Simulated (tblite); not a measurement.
Geometry relaxation of CHF$_{3}$W

System: CHF$_{3}$W (W(CH)F3), SMILES [CH]#[W]([F])([F])[F].
Method: GFN2-xTB geometry optimisation, gas phase (tblite 0.8.0).

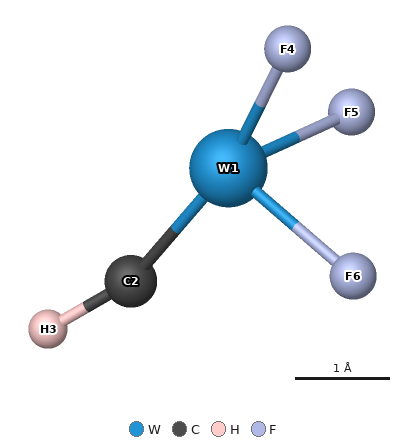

Fig. 1: The starting structure (ball-and-stick view, seen at a tilt; atoms are numbered from 1 in the order of the input). Sticks mark near contacts. Bond lengths as drawn: C–H 1.11 Å, C–W 1.94 Å and F–W 1.81 to 1.91 Å.

## Input file
```
{"job": {"kind": "relax", "xc": "GFN2-xTB", "basis": "xTB"}, "charge": 0, "multiplicity": 1}
W      0.432800    -0.001500    -0.267000
C     -0.252700    -0.019400     1.552300
H     -0.258700    -0.055600     2.664500
F      1.407600     0.046900    -1.790600
F     -0.657800     1.332100    -1.067700
F     -0.665000    -1.298500    -1.134800
```

The first line tells a small driver script what to run in tblite; the rest is the geometry in Å.

Hardware: 1 CPU thread, shared host.

Launch command:
```bash
OMP_NUM_THREADS=1 python <driver script> task.json out
```

## The program's output
```
step      E/eV     max force
  0    -526.37009    1.092
  1    -526.38174    0.324
  2    -526.38326    0.137
  3    -526.38434    0.106
  4    -526.38493    0.117
  5    -526.38540    0.068
  6    -526.38555    0.036
  7    -526.38564    0.038
  8    -526.38571    0.040
  9    -526.38575    0.024
 10    -526.38577    0.013
 11    -526.38578    0.016
 12    -526.38580    0.022
 13    -526.38582    0.019
 14    -526.38583    0.014
 15    -526.38584    0.009
```

## Trajectory as extended XYZ (Å, eV, eV/Å), 16 frames, from step=0 to step=15
```
6
Properties=species:S:1:pos:R:3:forces:R:3 step=0 energy=-526.37009
W     0.4328   -0.0015   -0.2670   -0.0450  -0.0060  -0.4510
C    -0.2527   -0.0194    1.5523    0.0240  -0.0820   1.0890
H    -0.2587   -0.0556    2.6645   -0.0700   0.0520  -0.7010
F     1.4076    0.0469   -1.7906   -0.0420  -0.0140   0.0600
F    -0.6578    1.3321   -1.0677    0.0470  -0.0020  -0.0140
F    -0.6650   -1.2985   -1.1348    0.0860   0.0520   0.0180
6
Properties=species:S:1:pos:R:3:forces:R:3 step=1 energy=-526.38174
W     0.4321   -0.0016   -0.2734   -0.1920  -0.0110   0.2610
C    -0.2523   -0.0206    1.5679    0.1770  -0.0480  -0.1970
H    -0.2597   -0.0549    2.6545   -0.0470   0.0260   0.0040
F     1.4070    0.0467   -1.7898   -0.0180  -0.0120  -0.0280
F    -0.6571    1.3321   -1.0679    0.0230   0.0070  -0.0330
F    -0.6638   -1.2978   -1.1345    0.0580   0.0380  -0.0070
6
Properties=species:S:1:pos:R:3:forces:R:3 step=2 energy=-526.38326
W     0.4297   -0.0017   -0.2705   -0.1230  -0.0040   0.0600
C    -0.2501   -0.0212    1.5663    0.1260  -0.0470  -0.0230
H    -0.2603   -0.0545    2.6540   -0.0470   0.0250  -0.0290
F     1.4068    0.0465   -1.7901   -0.0330  -0.0140   0.0160
F    -0.6568    1.3322   -1.0683    0.0230   0.0060  -0.0240
F    -0.6630   -1.2973   -1.1346    0.0540   0.0330  -0.0010
6
Properties=species:S:1:pos:R:3:forces:R:3 step=3 energy=-526.38434
W     0.4255   -0.0018   -0.2683   -0.0410   0.0070  -0.0970
C    -0.2459   -0.0228    1.5661    0.0690  -0.0400   0.0550
H    -0.2618   -0.0537    2.6525   -0.0400   0.0190   0.0080
F     1.4058    0.0461   -1.7897   -0.0400  -0.0150   0.0510
F    -0.6560    1.3324   -1.0691    0.0140   0.0100  -0.0170
F    -0.6612   -1.2961   -1.1346    0.0380   0.0180  -0.0010
6
Properties=species:S:1:pos:R:3:forces:R:3 step=4 energy=-526.38493
W     0.4221   -0.0018   -0.2682    0.0060   0.0140  -0.1160
C    -0.2420   -0.0245    1.5665    0.0360  -0.0310   0.0560
H    -0.2635   -0.0528    2.6518   -0.0290   0.0130   0.0340
F     1.4045    0.0456   -1.7887   -0.0320  -0.0140   0.0500
F    -0.6553    1.3327   -1.0699    0.0010   0.0170  -0.0160
F    -0.6595   -1.2951   -1.1347    0.0170   0.0020  -0.0070
6
Properties=species:S:1:pos:R:3:forces:R:3 step=5 energy=-526.38540
W     0.4188   -0.0015   -0.2696    0.0340   0.0200  -0.0550
C    -0.2375   -0.0267    1.5673    0.0100  -0.0200   0.0290
H    -0.2656   -0.0518    2.6521   -0.0120   0.0060   0.0380
F     1.4027    0.0448   -1.7869   -0.0110  -0.0130   0.0240
F    -0.6547    1.3334   -1.0710   -0.0150   0.0240  -0.0190
F    -0.6575   -1.2942   -1.1350   -0.0060  -0.0170  -0.0170
6
Properties=species:S:1:pos:R:3:forces:R:3 step=6 energy=-526.38555
W     0.4182   -0.0011   -0.2707    0.0270   0.0190   0.0010
C    -0.2357   -0.0278    1.5677    0.0050  -0.0140   0.0110
H    -0.2665   -0.0513    2.6529   -0.0030   0.0030   0.0220
F     1.4020    0.0443   -1.7859    0.0020  -0.0110   0.0040
F    -0.6547    1.3341   -1.0718   -0.0180   0.0240  -0.0190
F    -0.6570   -1.2942   -1.1354   -0.0120  -0.0200  -0.0190
6
Properties=species:S:1:pos:R:3:forces:R:3 step=7 energy=-526.38564
W     0.4185   -0.0004   -0.2712    0.0100   0.0150   0.0340
C    -0.2347   -0.0286    1.5682    0.0020  -0.0100   0.0000
H    -0.2671   -0.0510    2.6538    0.0030   0.0010   0.0060
F     1.4016    0.0438   -1.7854    0.0100  -0.0100  -0.0090
F    -0.6551    1.3349   -1.0726   -0.0160   0.0200  -0.0160
F    -0.6569   -1.2946   -1.1360   -0.0100  -0.0160  -0.0140
6
Properties=species:S:1:pos:R:3:forces:R:3 step=8 energy=-526.38571
W     0.4189    0.0004   -0.2712   -0.0070   0.0100   0.0380
C    -0.2340   -0.0295    1.5687   -0.0010  -0.0060  -0.0040
H    -0.2674   -0.0508    2.6546    0.0080  -0.0010  -0.0050
F     1.4016    0.0432   -1.7851    0.0130  -0.0080  -0.0120
F    -0.6558    1.3360   -1.0735   -0.0100   0.0120  -0.0100
F    -0.6571   -1.2953   -1.1367   -0.0030  -0.0070  -0.0060
6
Properties=species:S:1:pos:R:3:forces:R:3 step=9 energy=-526.38575
W     0.4191    0.0010   -0.2707   -0.0140   0.0070   0.0180
C    -0.2336   -0.0301    1.5691   -0.0050  -0.0030  -0.0030
H    -0.2675   -0.0507    2.6550    0.0090  -0.0030  -0.0050
F     1.4017    0.0427   -1.7851    0.0100  -0.0070  -0.0070
F    -0.6563    1.3368   -1.0742   -0.0040   0.0050  -0.0050
F    -0.6573   -1.2958   -1.1373    0.0040   0.0010   0.0020
6
Properties=species:S:1:pos:R:3:forces:R:3 step=10 energy=-526.38577
W     0.4190    0.0014   -0.2703   -0.0120   0.0060  -0.0010
C    -0.2335   -0.0304    1.5693   -0.0070  -0.0020  -0.0010
H    -0.2673   -0.0507    2.6551    0.0090  -0.0040  -0.0020
F     1.4019    0.0423   -1.7851    0.0060  -0.0070   0.0010
F    -0.6566    1.3373   -1.0746   -0.0010   0.0020  -0.0020
F    -0.6572   -1.2959   -1.1374    0.0060   0.0040   0.0050
6
Properties=species:S:1:pos:R:3:forces:R:3 step=11 energy=-526.38578
W     0.4186    0.0018   -0.2701   -0.0070   0.0050  -0.0140
C    -0.2336   -0.0307    1.5694   -0.0080  -0.0010   0.0010
H    -0.2671   -0.0508    2.6551    0.0070  -0.0040   0.0020
F     1.4022    0.0420   -1.7852    0.0020  -0.0060   0.0070
F    -0.6568    1.3376   -1.0749   -0.0010   0.0010  -0.0010
F    -0.6571   -1.2960   -1.1374    0.0060   0.0050   0.0070
6
Properties=species:S:1:pos:R:3:forces:R:3 step=12 energy=-526.38580
W     0.4179    0.0025   -0.2700    0.0000   0.0040  -0.0220
C    -0.2339   -0.0311    1.5695   -0.0070   0.0000   0.0010
H    -0.2666   -0.0510    2.6551    0.0050  -0.0050   0.0040
F     1.4026    0.0413   -1.7851   -0.0030  -0.0050   0.0130
F    -0.6572    1.3382   -1.0754   -0.0010   0.0000  -0.0020
F    -0.6567   -1.2959   -1.1373    0.0050   0.0060   0.0060
6
Properties=species:S:1:pos:R:3:forces:R:3 step=13 energy=-526.38582
W     0.4172    0.0033   -0.2701    0.0070   0.0020  -0.0180
C    -0.2343   -0.0316    1.5695   -0.0030   0.0020   0.0000
H    -0.2658   -0.0513    2.6553    0.0030  -0.0050   0.0020
F     1.4031    0.0405   -1.7848   -0.0070  -0.0030   0.0150
F    -0.6576    1.3388   -1.0760   -0.0010  -0.0010  -0.0030
F    -0.6563   -1.2957   -1.1371    0.0020   0.0050   0.0050
6
Properties=species:S:1:pos:R:3:forces:R:3 step=14 energy=-526.38583
W     0.4167    0.0040   -0.2703    0.0090   0.0010  -0.0050
C    -0.2347   -0.0319    1.5695    0.0010   0.0030  -0.0020
H    -0.2652   -0.0516    2.6554    0.0010  -0.0050  -0.0020
F     1.4033    0.0398   -1.7843   -0.0070  -0.0010   0.0120
F    -0.6579    1.3392   -1.0765   -0.0020  -0.0010  -0.0050
F    -0.6559   -1.2955   -1.1368   -0.0010   0.0040   0.0030
6
Properties=species:S:1:pos:R:3:forces:R:3 step=15 energy=-526.38584
W     0.4165    0.0044   -0.2705    0.0060   0.0010   0.0060
C    -0.2348   -0.0320    1.5694    0.0030   0.0030  -0.0030
H    -0.2649   -0.0519    2.6554    0.0000  -0.0050  -0.0050
F     1.4033    0.0394   -1.7838   -0.0040   0.0000   0.0060
F    -0.6582    1.3394   -1.0769   -0.0020  -0.0020  -0.0050
F    -0.6557   -1.2953   -1.1366   -0.0020   0.0020   0.0010
```

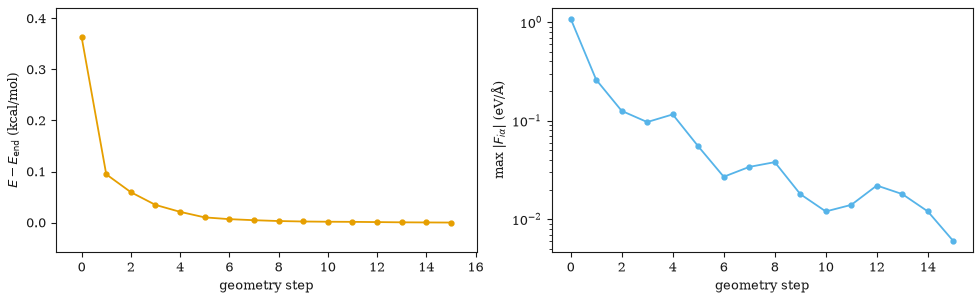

Fig. 2: Progress of the relaxation, step by step (steps are counted from 0).

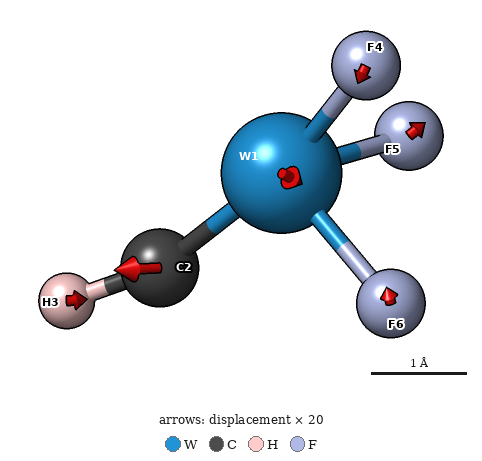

Fig. 3: The starting structure with the displacements as red arrows, magnified 20 times (ball-and-stick view, seen at a tilt). The two geometries are laid on each other by the best rigid fit. The largest move after the best rigid fit is that of C2, 0.028 Å. Largest moves by element: C 0.028 Å, W 0.018 Å, F 0.012 Å, H 0.012 Å. Distances before and after: C2–H3 1.113 → 1.087 Å, W1–F6 1.908 → 1.894 Å, W1–C2 1.944 → 1.952 Å, W1–F5 1.900 → 1.894 Å. Among the angles that change: W1–C2–H3 159.6° → 162.1°. The energy falls by 0.36 kcal/mol in 15 geometry steps. Largest force component: 1.1 eV/Å at the start, 0.006 eV/Å at the end. (Atoms are counted from 1 in the order of the input.)

## Summary

| quantity | value |
| --- | --- |
| outcome | converged |
| total energy | −526.3858 eV |
| peak memory | 0.18 GiB |

Run time: the GFN2-xTB geometry optimisation behind this (6 atoms in its input) took 0.07 s of wall time on one thread of Intel Xeon 6975P-C. The machine was shared with other jobs, which can slow a run.
